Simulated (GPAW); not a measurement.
# PdSb: crystal density minus free atoms

PdSb (space group P6₃/mmc, No. 194), with a = 3.440 Å and c = 8.009 Å. Plotted is the PBE density from GPAW (a 450 eV cutoff and 8 × 8 × 3 k-points) minus the superposed densities of free spherical atoms, in a plane that holds the shortest Sb–Pd distance. The geometry is the one relaxed with PBE. Red marks more electrons than in the free atoms, blue fewer; grey discs hide the 0.65 Å about each nucleus in or near the plane. Values under −0.12 e/Å³, found near nuclei, share the last colour.

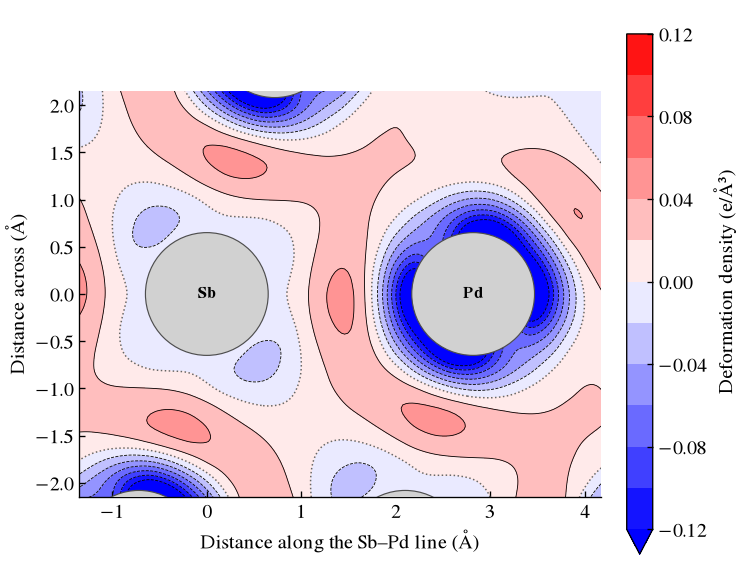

Sb and Pd are 2.82 Å apart, and the deformation density between them is highest about halfway, at 0.050 e/Å³. In the whole cell, more than half an ångström from the nuclei, the deformation density runs from −0.244 to 0.051 e/Å³. Whether PdSb takes this structure at room conditions isn't tested here.

Values given without a source come from calculations.

Cost of the run (GPAW, SCF and density, PBE, SbPd, 4 atoms, k-mesh 8×8×3, cutoff 450 eV): 27 s of wall time on 4 MPI ranks of Arm Neoverse N1, shared host.
